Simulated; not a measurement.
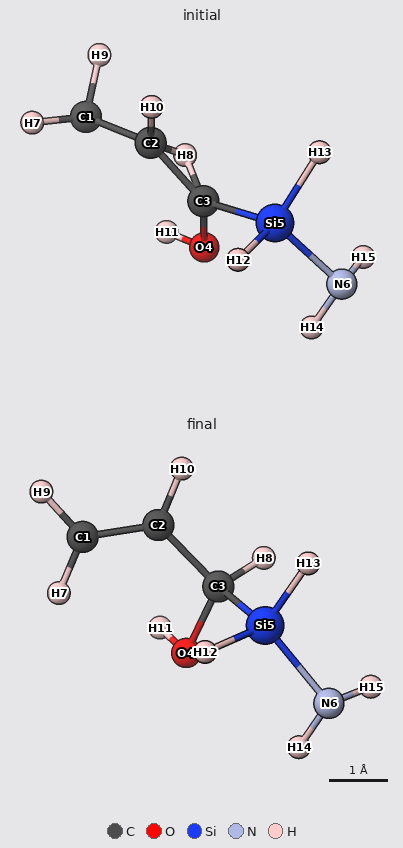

The structure of C$_{3}$H$_{9}$NOSi before (top) and after (bottom) a relaxation, at one scale.

The picture is a ball-and-stick view, seen from a free direction.

The run was meant to prepare an end point of a later path (hydrogen shift) calculation, from a guessed geometry; whether the relaxed structure still is that end point isn't judged here.

All numbers below come from RKS PBE0-D4/STO-3G. Set-up: no spin polarisation; force threshold 0.02 eV/Å; at most 50 steps.

> What changed between the two?

After 21 geometry steps the energy has fallen by 1011.8 kJ/mol. Largest force component: 11 eV/Å at the start, 0.015 eV/Å at the end. The largest move after the best rigid fit is that of H9, 1.66 Å. By element the largest moves are H 1.66 Å, C 0.74 Å, N 0.35 Å, O 0.33 Å, Si 0.27 Å. Among the contacts that change: C2–H8 1.038 → 2.141 Å, C1–C2 1.535 → 1.331 Å, C3–O4 1.301 → 1.460 Å, C2–C3 1.373 → 1.530 Å. Bonds break: C2–H8 (1.04 → 2.14 Å). Among the angles between lasting bonds that change: C2–C3–H8 48.2° → 107.1°, Si5–C3–H8 141.6° → 108.2°, O4–C3–H8 88.4° → 111.1°.

Limits of the set-up: STO-3G is a minimal basis, so the numbers are rough.

The PBE0-D4/STO-3G relaxation behind this (15 atoms in its input) took 77 s of wall time on one thread of Intel Xeon Platinum 8488C (Sapphire Rapids), with a peak memory of 0.17 GiB. Launch command: `dft run input.yaml --threads 1 --pin off --max-ram 2048MiB --backend cpu --events-out ev --progress --plain --runs-dir out`. The host was shared with other jobs. The program was a development build.
